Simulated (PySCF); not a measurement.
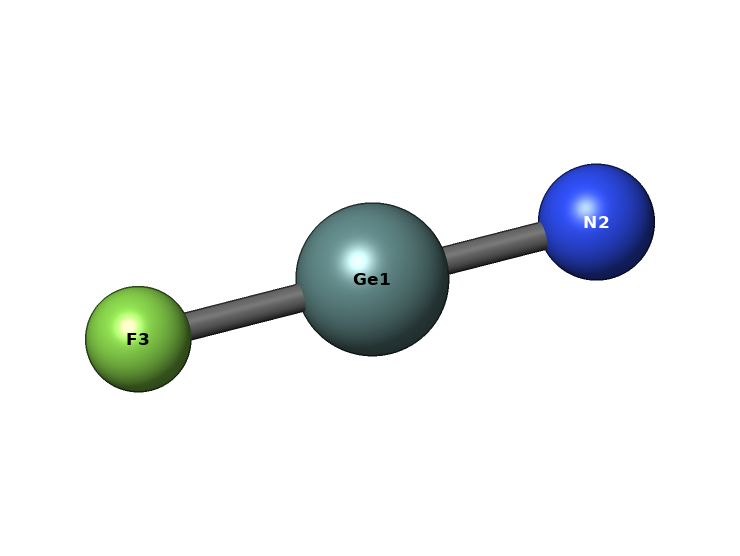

Every bond is drawn as one stick. Computed geometry: PBE0/def2-TZVP optimisation. Method: PBE0/def2-TZVP (PySCF 2.14.0).

List the Mayer bond orders of Ge1–N2, Ge1–F3.

```json
{"bond": "Ge1–N2", "Mayer order": "2.86", "length (Å)": "1.638"}
{"bond": "Ge1–F3", "Mayer order": "1.03", "length (Å)": "1.710"}
```

Timing: the PySCF run behind this (3 atoms in its input) needed 20 s of wall time on 2 threads of Intel Xeon Platinum 8581C (Emerald Rapids). The host was shared with other jobs, which can slow a run.
